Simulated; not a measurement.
**Single-point calculation of AlGa3P4**

The run: single-point calculation of AlGa3P4 (8 atoms in the cell). Method and program: DFT, PBE, plane waves, PAW, no spin polarisation.

The structure was made by a generator, so it may or may not be a known phase. Figures and captions count atoms from 1; the log counts them from 0 in places.

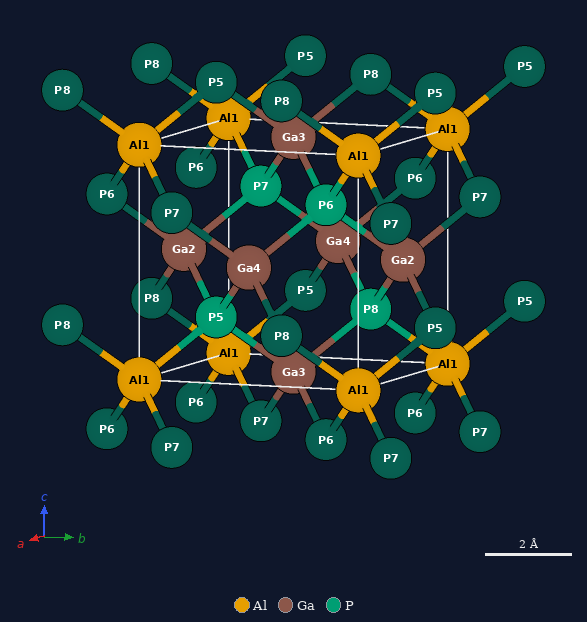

Figure 1. The structure (ball-and-stick view of the cell of the calculation, seen slightly off an axis; neighbours outside the cell are drawn fainter; atoms are numbered from 1 in the order of the input). An atom can appear more than once, as a periodic image. Near neighbours in the periodic cell (some may lie outside the picture): Al has 4 P at 2.38 Å; Ga has 4 P at 2.39 Å; P has 1 Al at 2.38 Å and 3 Ga at 2.39 Å.

**The input**
```yaml
crystal:
  lattice:
    - [5.5071725, 0.0, 0.0]
    - [0.0, 5.5071725, 0.0]
    - [0.0, 0.0, 5.5071725]
  atoms:
    - { symbol: Al, position: [0.0, 0.0, 0.0] }
    - { symbol: Ga, position: [0.5, 0.0, 0.5] }
    - { symbol: Ga, position: [0.5, 0.5, 0.0] }
    - { symbol: Ga, position: [0.0, 0.5, 0.5] }
    - { symbol: P, position: [0.750505, 0.249495, 0.249495] }
    - { symbol: P, position: [0.750505, 0.750505, 0.750505] }
    - { symbol: P, position: [0.249495, 0.249495, 0.750505] }
    - { symbol: P, position: [0.249495, 0.750505, 0.249495] }
basis:
  ecutwfc: 420
kpoints:
  mp_grid: { grid: [6, 6, 6] }
hamiltonian:
  xc: pbe
scf:
  occupations: { method: gaussian, width: 0.02 }
  n_extra_bands: 8
output:
  forces: true
  eigenvalues: true
  stress: true
```

Launch command:
```bash
dft run input.yaml --threads 4 --pin off --max-ram 8192MiB --backend cpu --events-out ev --progress --plain --runs-dir out
```

**The program's output**
```
scf.n_extra_bands = 8 over 31 filled bands (N_el = 62.0): the run solves 39 bands
Engine: dft, aarch64-unknown-linux-gnu
Pseudopotentials: kind: paw
Pseudopotential: Al, paw, valence charge 3, recommended cutoff 420 eV (normal), Al.paw
Pseudopotential: Ga, paw, valence charge 13, recommended cutoff 420 eV (normal), Ga.paw
Pseudopotential: P, paw, valence charge 5, recommended cutoff 420 eV (normal), P.paw
Functional definition: PBE
  parameter kappa = 0.804
  parameter beta = 0.06672455060314922
  exchange = pbe_x(kappa = kappa, mu = beta*pi^2/3)
  correlation = pbe_c(beta = beta)
Crystal: 8 atoms, lattice volume = 167.027 Å³
Basis set: ecut = 420 eV, 3239 PW (Γ), exchange–correlation on 80×80×80 points (8 copies of the dense FFT grid, shifted against one another)
Bands: 39, of which v1, the nominal top of the filled ones, is band 31 counted from 1 (30 counted from 0)
Symmetry: 24 space group operations
Space group: P-43m (ITA 215), of the structure as read, at distance tolerance 5.5e-5 Å
k-points: 20 of 216 (time reversal used)
Non-local potential: Al, projectors of the file, l = 0: 2, l = 1: 2, l = 2: 1
Non-local potential: Ga, projectors of the file, l = 0: 2, l = 1: 2, l = 2: 3, l = 3: 1
Non-local potential: P, projectors of the file, l = 0: 2, l = 1: 2, l = 2: 2
PAW form: soft (Blöchl's): semilocal exchange-correlation on the pseudo side does not see the compensation charge
PAW one-centre angular grid: Al, 110 points (default); XC on 64 Gauss nodes
PAW one-centre angular grid: Ga, 590 points (default); XC on 64 Gauss nodes
PAW one-centre angular grid: P, 110 points (default); XC on 64 Gauss nodes
Initial density: superposition of atomic densities (neutral atoms: chi_scale 0, normalization atom), corrected by the library's trained network
Initial wavefunctions: pseudopotential atomic-orbital guess
Functional: x = pbe(κ = 0.804, μ = 0.2195149727645171), c = pbe(β = 0.06672455060314922)
SCF iter   1: F=—  HF=-14913.110813 eV  |F-HF|=—  |Δ(HF+E_count)|=         —  Δρ=1.45e-3  dr2=5.83e-3  ethr=1.77e-3  ⟨swp⟩=9.8  Hψ=3855  notcnv=0  defer=1
preconditioner: auto → Resta (q_TF=auto, 2.313 Å⁻¹)  ε∞=4.0  [insulator: Δε(μ)=1.630 eV  Ē_g=13.116 eV  σ=0.020 eV  W_gap=1.00  n_scr=32 (ndim 8)  ℏωp=22.6 eV  f_vac=0.004  D(μ)=0.00/eV (n_scr^D=0)  ε∞_Penn≈4.0]
SCF iter   2: F=—  HF=-14913.105016 eV  |F-HF|=—  |Δ(HF+E_count)|=   5.80e-3  Δρ=1.01e-3  dr2=1.81e-3  ethr=9.40e-6  ⟨swp⟩=2.8  Hψ=1746  notcnv=0  defer=62
SCF iter   3: F=—  HF=-14913.104856 eV  |F-HF|=—  |Δ(HF+E_count)|=   1.60e-4  Δρ=3.99e-4  dr2=4.21e-4  ethr=2.92e-6  ⟨swp⟩=2.3  Hψ=1326  notcnv=0  defer=62
SCF iter   4: F=—  HF=-14913.104949 eV  |F-HF|=—  |Δ(HF+E_count)|=   9.28e-5  Δρ=1.53e-4  dr2=5.58e-5  ethr=6.79e-7  ⟨swp⟩=3.0  Hψ=1337  notcnv=0  defer=62
SCF iter   5: F=—  HF=-14913.104986 eV  |F-HF|=—  |Δ(HF+E_count)|=   3.70e-5  Δρ=5.07e-5  dr2=5.50e-6  ethr=8.99e-8  ⟨swp⟩=2.0  Hψ=1330  notcnv=0  defer=62
SCF iter   6: F=—  HF=-14913.104996 eV  |F-HF|=—  |Δ(HF+E_count)|=   1.02e-5  Δρ=1.18e-5  dr2=2.85e-7  ethr=8.87e-9  ⟨swp⟩=2.0  Hψ=1037  notcnv=0  defer=62
SCF iter   7: F=-14913.104997 eV  HF=-14913.104997 eV  |F-HF|=1.17e-9  |Δ(HF+E_count)|=   3.96e-7  Δρ=2.67e-6  dr2=7.68e-9  ethr=1.61e-10  ⟨swp⟩=10.9  Hψ=3708  notcnv=0
SCF 1 converged in 7 iterations: F = -14913.104997 eV  dr2 = 7.68e-9
  greatest PAW one-centre occupation: 0.994 electrons in one spin orbital (limit 2), on the Ga atom at site 3 (counted from 0), in its partial waves of l = 2
SCF converged after 7 iterations
Free energy (F): -14913.104997 eV
Harris-Foulkes:  -14913.104997 eV  (|F-HF|=1.17e-9)
Internal energy: -14913.104997 eV  (E = F + TS)
E sigma→0 (E₀):  -14913.104997 eV
Fermi energy:    7.027468 eV
--- Per-component energies (eV) ---
  E_band       = -199.668885
  E_kinetic    = 649.154042
  E_local      = -7189.662673  (includes V_loc(G=0)·N_el)
  E_nonlocal   = 1421.171907
  E_hartree    = 3317.149381
  E_xc         = -492.063478
  E_vxc        = -444.757852  (∫ρ·V_xc dr)
  E_paw        = -8712.795957  (= ΣΔE_a)
  E_vpaw       = -1269.866892  (= ΣTr[D̂ρ^β])
  E_aug_tail   = -0.000269  (compensation charges beyond the density's cutoff)
  E_ewald      = -3906.057948
  E_smearing   = -0.000000  (= −TS)
  E_closure    = -0.000000  (closes the sum)
  Σ components = -14913.104997   (vs F -14913.104997, Δ=0.00e0)
--- Forces (eV/Å), atoms counted from 1 ---
  atom   1  Al     0.00000000    -0.00000000     0.00000000
  atom   2  Ga     0.00000000    -0.00000000    -0.00000000
  atom   3  Ga     0.00000000    -0.00000000     0.00000000
  atom   4  Ga     0.00000000    -0.00000000    -0.00000000
  atom   5  P     -0.00007014     0.00007014     0.00007014
  atom   6  P     -0.00007014    -0.00007014    -0.00007014
  atom   7  P      0.00007014     0.00007014    -0.00007014
  atom   8  P      0.00007014    -0.00007014     0.00007014
  max |Σ_I F_I| component: 2.04e-16 eV/Å
--- Stress (GPa, compression-positive) ---
        0.001811       0.000000       0.000000
       -0.000000       0.001811      -0.000000
        0.000000      -0.000000       0.001811
  P = ⅓ Tr σ = 0.0018 GPa (0.018 kbar)
--- Band table (eV; the first three rows and the last of 20) ---
  k-point 0: bands = ["-8.2329", "-8.2329", "-8.2329", "-8.1402", "-8.1402", "-8.1402", "-8.1021", "-8.1021", "-8.1021", "-8.1012", "-8.0887", "-8.0887", "-8.0613", "-8.0613", "-8.0524", "-5.8196", "-3.1325", "-3.1325", "-3.1325", "-0.2872", "-0.2872", "0.4717", "3.7714", "3.7714", "3.7714", "3.7863", "3.7863", "3.7863", "6.2073", "6.2073", "6.2073", "7.9327", "7.9327", "7.9327", "7.9698", "7.9698", "8.0070", "8.9188", "10.2714"]
  k-point 1: bands = ["-8.2300", "-8.2299", "-8.2299", "-8.1456", "-8.1397", "-8.1397", "-8.1069", "-8.1069", "-8.1026", "-8.0986", "-8.0882", "-8.0859", "-8.0633", "-8.0612", "-8.0543", "-5.7084", "-3.4894", "-3.1151", "-3.1151", "-0.2384", "0.0128", "0.7021", "3.5021", "3.5531", "3.5747", "3.5747", "3.8874", "3.8874", "5.4210", "5.9287", "5.9287", "7.8735", "8.3967", "8.4359", "8.4359", "8.5164", "8.7267", "9.3824", "9.9760"]
  k-point 2: bands = ["-8.2232", "-8.2232", "-8.2232", "-8.1572", "-8.1375", "-8.1375", "-8.1185", "-8.1185", "-8.1034", "-8.0922", "-8.0871", "-8.0795", "-8.0688", "-8.0612", "-8.0592", "-5.3829", "-4.1799", "-3.0795", "-3.0795", "-0.1302", "0.3120", "1.5647", "3.0413", "3.1336", "3.2356", "3.2356", "4.1383", "4.2019", "4.2019", "5.3278", "5.3278", "8.0992", "9.1303", "9.1754", "9.6673", "9.6673", "9.8161", "9.9333", "10.4581"]
  k-point 19: bands = ["-8.2310", "-8.1997", "-8.1997", "-8.1997", "-8.1385", "-8.1385", "-8.1385", "-8.1311", "-8.1311", "-8.0710", "-8.0710", "-8.0710", "-8.0651", "-8.0651", "-8.0651", "-4.0015", "-4.0015", "-4.0015", "-3.7324", "-0.1145", "-0.1145", "-0.1145", "0.4525", "5.1762", "5.1762", "5.1762", "5.2419", "5.2419", "5.2793", "5.2793", "5.2793", "7.8476", "7.8476", "7.8476", "8.8417", "10.6929", "10.6929", "11.0381", "11.0381"]
```

**Results in brief**

```tsv
quantity	value
outcome	converged
space group (tolerance 0.01 Å)	P-43m (215)
electrons treated	62
free energy	−14913.1050 eV
Fermi energy	7.027 eV
gap on the k-point mesh	1.64 eV
pressure	0.00 GPa
largest force (length of the vector)	under 0.001 eV/Å
hardware	4 threads of Arm Neoverse V2, 240 GiB of memory available, shared host
wall time	3.5 s (CPU time 13 s)
peak memory	0.46 GiB
```

**Notes**

Settings chosen away from the usual ones: scf.n_extra_bands set to 8.
